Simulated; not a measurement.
# Hf4S8Br (slab): what the fields show

Input

```
crystal:
  lattice:
    - [7.025786096, -1.0e-10, 0.0]
    - [-3.5128930479, 6.0845092407, 0.0]
    - [0.0, 0.0, 20.1400024614]
  atoms:
    - { symbol: Hf, position: [0.0, 0.0, 0.2765640789] }
    - { symbol: Hf, position: [0.0, 0.5, 0.2765640789] }
    - { symbol: Hf, position: [0.5, 0.0, 0.2765640789] }
    - { symbol: Hf, position: [0.5, 0.5, 0.2765640789] }
    - { symbol: S, position: [0.1666666667, 0.3333333333, 0.3545184503] }
    - { symbol: S, position: [0.1666666667, 0.8333333333, 0.3545184503] }
    - { symbol: S, position: [0.6666666667, 0.3333333333, 0.3545184503] }
    - { symbol: S, position: [0.6666666667, 0.8333333333, 0.3545184503] }
    - { symbol: S, position: [0.1666666667, 0.3333333333, 0.1986097076] }
    - { symbol: S, position: [0.1666666667, 0.8333333333, 0.1986097076] }
    - { symbol: S, position: [0.6666666667, 0.3333333333, 0.1986097076] }
    - { symbol: S, position: [0.6666666667, 0.8333333333, 0.1986097076] }
    - { symbol: Br, position: [0.25, 0.6666666667, 0.4637537895], spin: 1.0 }
basis:
  ecutwfc: 420
kpoints:
  mp_grid: { grid: [6, 6, 1] }
hamiltonian:
  xc: pbe
  pseudopotentials: { kind: paw, paw: { folder: soft_1 } }
  dispersion: d3bj
scf:
  occupations: { method: gaussian, width: 0.05 }
output:
  forces: true
  eigenvalues: true
  populations: true
  write_density: true
  write_potential: true
  elf: true
  volumetric_format: npy
magnetization:
  spin_polarized: true
efield:
  axis: 3
  dipole_correction: true
  ramp_width: 0.04
```

Run with:

```sh
dft run input.yaml --threads 2 --pin off --max-ram 6144MiB --backend cpu --events-out ev --progress --plain --runs-dir out
```

A point of a scan over the structure, not its minimum; not relaxed (largest force 0.8 eV/Å); PAW files of the earlier set (soft_1); spin-polarised.

Level of theory: DFT PBE+D3(BJ), scalar-relativistic, plane waves, PAW.

In a PAW calculation such maps are meaningful between the atoms, not at the nuclei.

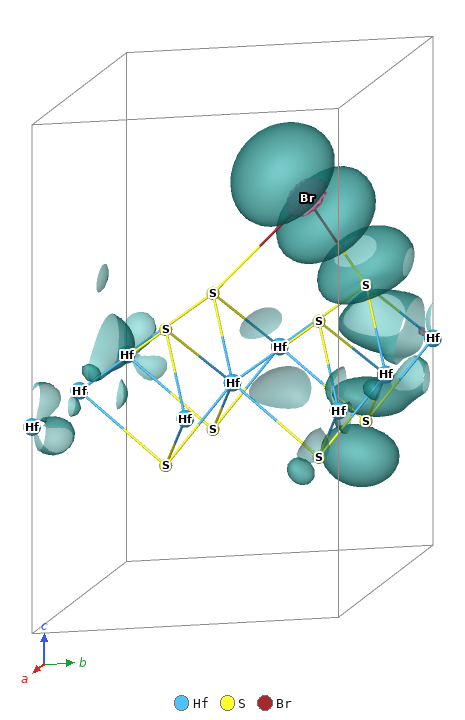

Figure 1. Isosurfaces of the magnetisation density (up minus down) at +0.008 (teal) and −0.008 e/Å³ (pink), seen slightly off an axis. Sticks mark near contacts.

Which atoms carry the moments, and with what signs?

Answer. The spin density sits on Br: +0.4 μB in one cell of 13 atoms, with smaller moments on other sites: S (up to +0.16 μB): with much of the spin spread outside that site. The cell of the calculation (13 atoms) carries 1.0 μB of net spin moment.

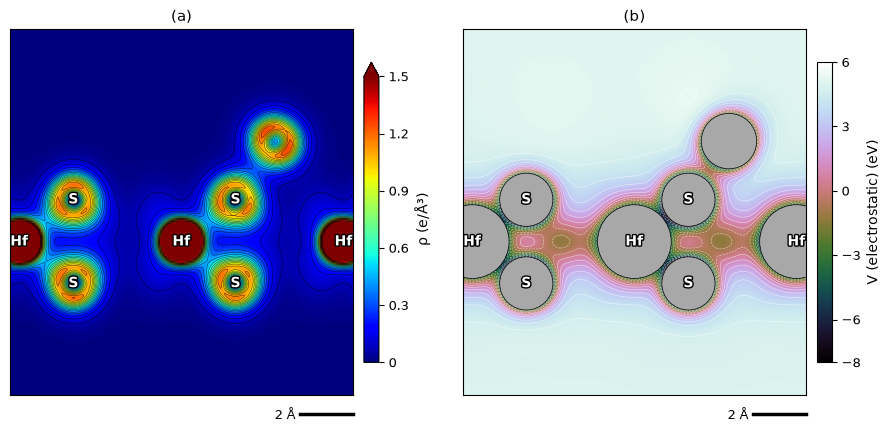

Figure 2. (a) valence charge density (pseudo); (b) electrostatic potential (local pseudopotential plus Hartree) felt by an electron on the (110) plane of the calculation cell, a cut from vacuum to vacuum. Grey discs cover the atomic cores in the potential map.

Describe what can be read from this map.

Answer. Atoms in the plane: Hf and S. Atoms just off the plane (Br, 0.3 Å away) can leave unmarked features too. Hf–S (2.56 Å): the density is about 0.43 e/Å³ at the midpoint. The density dies away to nearly zero in the vacuum. Outside the cores the potential energy rises away from the atoms and is highest in the vacuum; its zero is arbitrary.

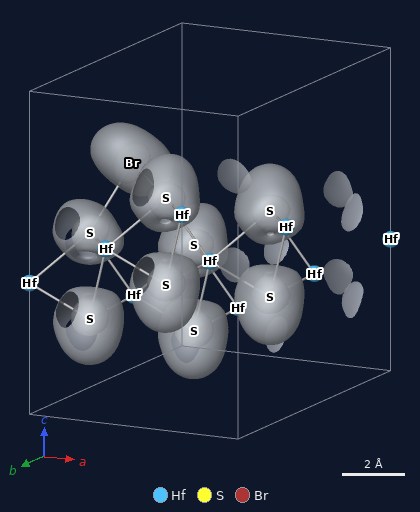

Figure 3. Isosurface of the electron localisation function at 0.75 (grey), seen at an oblique angle. Core shells and regions of very low density are left out. Sticks mark near contacts.

Where are the electrons localised?

Answer. The ELF exceeds this value in one region wrapped around Br (its valence shell) and eight regions wrapped around S (the valence shell of each), counted in one cell of 13 atoms. Counts are for one cell; the picture repeats the cell along the surface. Along the contacts the grid gives the following. Hf–S (2.56 Å): the ELF peaks at about 0.85 in the valence shell of S, 0.9 Å from its nucleus, and is about 0.45 at the midpoint. S–Br (2.69 Å): the ELF peaks at about 0.85 in the valence shell of S, 0.8 Å from its nucleus, and drops to about 0.35 between the two atoms.

Does the calculation make it a metal, or give it a gap?

Answer. It is gapped, with a Kohn–Sham gap of 0.30 eV on the k-point mesh (the band edges may lie off the mesh, which would make the gap smaller).

Cost: the PBE+D3(BJ) single point behind this (13 atoms in its input) took 9.3 min on 2 threads of Arm Neoverse N1, with a peak memory of 2.6 GiB. The host was shared with other jobs. The program was a development build.
